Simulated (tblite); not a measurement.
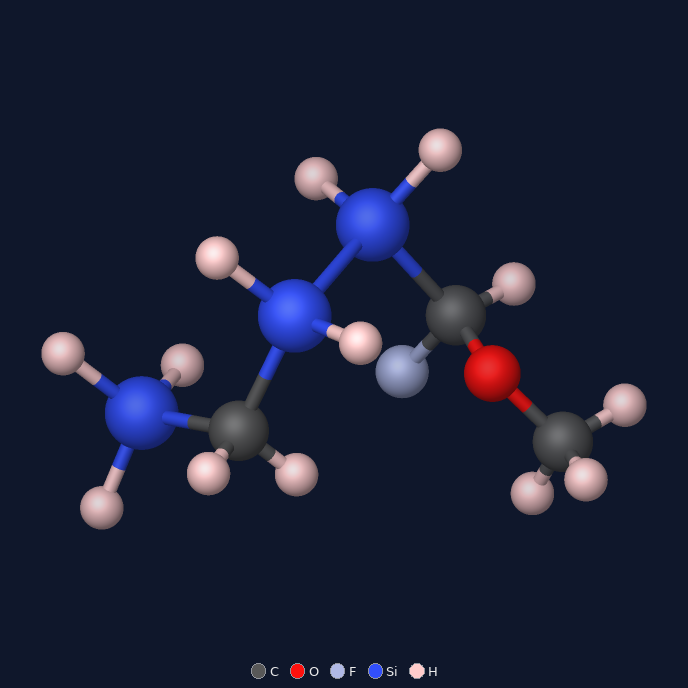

Ball-and-stick drawing of a structure. Every bond is drawn as one stick, whatever its order.

The computed structure is the end point of a GFN2-xTB optimisation. A GFN2-xTB frequency run at this geometry shows a minimum.

**Give the formula.**

C3H13FOSi3, 21 atoms: 3 carbon, 13 hydrogen, 1 fluorine, 1 oxygen and 3 silicon.

**Name some functional groups or characteristic bonds that it holds.**

Among them: ether, C–F bond, Si–H bond.

Time and hardware: the GFN2-xTB harmonic vibrations run behind this (21 atoms in its input) took 1.8 s of wall time on one thread of Arm Neoverse N1, with a peak memory of 0.18 GiB. The host was shared, so the time is rough.
